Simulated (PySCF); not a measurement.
# NMR shielding calculation of C$_{3}$H$_{11}$GaOS

System: C$_{3}$H$_{11}$GaOS.
Method: GIAO PBE0/pcSseg-1 NMR shielding, non-relativistic, gas phase (PySCF 2.14.0).

The geometry comes from this level: GFN2-xTB. Figures and captions count atoms from 1; the log counts them from 0 in places.

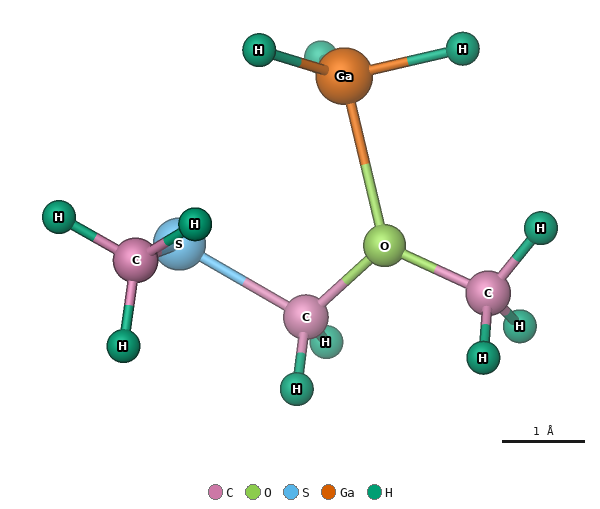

The structure (ball-and-stick view, seen at a tilt). Sticks mark near contacts.

Input file
```
{"job": {"kind": "nmr", "xc": "PBE0", "basis": "pcSseg-1"}, "charge": 0, "multiplicity": 1}
C      2.098081     0.415023     0.483959
O      0.729267     0.396155     0.118173
C      0.470796    -0.207144    -1.128595
S     -1.313724    -0.226412    -1.353936
C     -1.719247    -1.709233    -0.393812
Ga    -0.872108     1.574107     0.924960
H      2.149729     0.951398     1.431113
H      2.472255    -0.606487     0.609174
H      2.694708     0.937683    -0.269086
H      0.901684     0.378300    -1.949521
H      0.859698    -1.233238    -1.157106
H     -1.407922    -1.575703     0.641334
H     -1.242112    -2.573366    -0.847223
H     -2.798636    -1.813182    -0.439588
H     -1.169095     2.593569    -0.193238
H      0.101544     2.084905     2.032725
H     -1.961917     0.625655     1.480756
```

The first line tells a small driver script what to run in PySCF; the rest is the geometry in Å.

Command:
```bash
OMP_NUM_THREADS=1 python <driver script> task.json out
```

Output
```
coarse grid: 61648 points
cycle   1  E = -2518.1996554951  dE = -9.385e-02  |g| = 1.001e+00  |ddm| = 3.581e+00
cycle   2  E = -2518.1481832989  dE =  5.147e-02  |g| = 1.165e+00  |ddm| = 1.039e+00
cycle   3  E = -2518.2874287927  dE = -1.392e-01  |g| = 1.338e-01  |ddm| = 6.274e-01
cycle   4  E = -2518.2900275277  dE = -2.599e-03  |g| = 6.210e-02  |ddm| = 1.114e-01
cycle   5  E = -2518.2905746475  dE = -5.471e-04  |g| = 8.335e-03  |ddm| = 4.205e-02
cycle   6  E = -2518.2905882604  dE = -1.361e-05  |g| = 1.958e-03  |ddm| = 1.057e-02
cycle   7  E = -2518.2905891757  dE = -9.153e-07  |g| = 7.106e-04  |ddm| = 2.867e-03
final grid: 128960 points
cycle   8  E = -2518.2906803897  dE =  1.902e-08  |g| = 9.719e-04  |ddm| = 2.300e-03
cycle   9  E = -2518.2906801557  dE =  2.340e-07  |g| = 1.376e-03  |ddm| = 1.991e-03
cycle  10  E = -2518.2906806222  dE = -4.665e-07  |g| = 6.338e-05  |ddm| = 1.191e-03
cycle  11  E = -2518.2906806229  dE = -7.590e-10  |g| = 1.521e-05  |ddm| = 5.662e-05
```

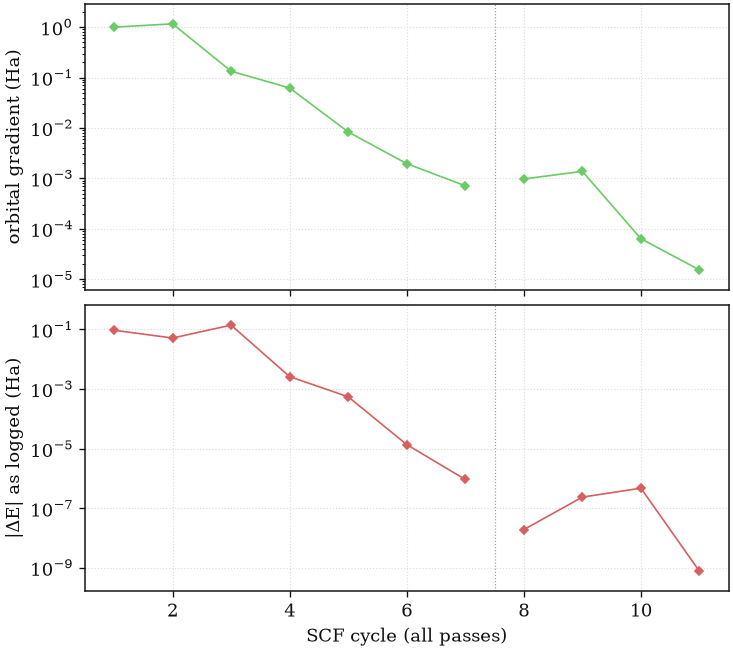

Convergence of the self-consistent field: orbital gradient and size of the energy change against the SCF cycle. The dotted line marks the change from a coarse to the final integration grid. The first 7 cycles use a coarse grid, the final grid takes over at cycle 8, and the field converges after 11 cycles in all.

```
converged SCF energy = -2518.2906806229

GIAO shielding tensors (ppm)
atom      isotropic    diamagn.    paramagn.     s11        s22        s33       span
  0 C      127.285     243.836    -116.550     95.491    100.615    185.750     90.259
  1 O      305.501     403.030     -97.529    209.450    349.853    357.198    147.748
  2 C      103.818     248.410    -144.591     64.138    101.470    145.848     81.710
  3 S      478.210    1057.582    -579.372    277.369    446.343    710.920    433.551
  4 C      161.406     252.010     -90.604    142.891    155.887    185.440     42.549
  5 Ga    1444.762    2636.759   -1191.997   1366.697   1421.644   1545.945    179.247
  6 H       26.940      29.024      -2.085     21.466     26.211     33.141     11.675
  7 H       28.480      29.295      -0.814     24.166     25.806     35.469     11.303
  8 H       28.527      28.549      -0.022     24.560     25.346     35.676     11.116
  9 H       27.221      30.510      -3.289     21.523     27.172     32.967     11.443
 10 H       27.641      31.693      -4.052     22.085     28.302     32.535     10.450
 11 H       28.994      31.398      -2.405     23.803     29.413     33.765      9.962
 12 H       29.608      30.066      -0.458     24.371     27.183     37.270     12.899
 13 H       29.602      29.440       0.162     24.883     26.016     37.908     13.025
 14 H       26.705      29.376      -2.672     19.654     23.960     36.501     16.847
 15 H       27.317      30.008      -2.691     20.348     24.666     36.936     16.588
 16 H       26.935      29.614      -2.679     19.667     25.454     35.683     16.016
```

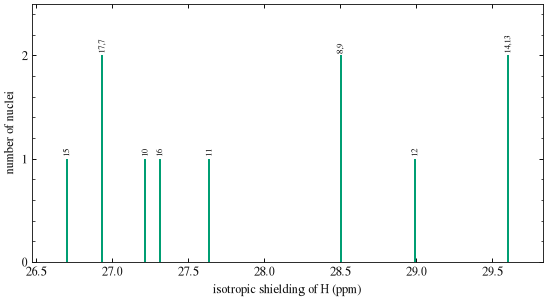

Isotropic shieldings of the hydrogen nuclei in this fixed geometry, labelled by atom number; shielding grows to the right, so chemical shift grows to the left. The least shielded is H15 (26.7 ppm), the most shielded H13 (29.6 ppm).

Key numbers

```csv
quantity,value
outcome,converged
total energy,−2518.290681 hartree
HOMO,−6.65 eV
LUMO,0.30 eV
dipole moment,5.73 D
"isotropic shielding, C",103.8 to 161.4 ppm
"isotropic shielding, O",305.5 ppm
"isotropic shielding, S",478.2 ppm
"isotropic shielding, Ga",1444.8 ppm
"isotropic shielding, H",26.7 to 29.6 ppm
hardware,"1 CPU thread, shared host"
wall time,28 s
peak memory,0.84 GiB
```

Remarks

Spin–orbit coupling is left out, which matters for the heavy atoms.

Hardware: one thread of Arm Neoverse V1. The machine was shared with other jobs.
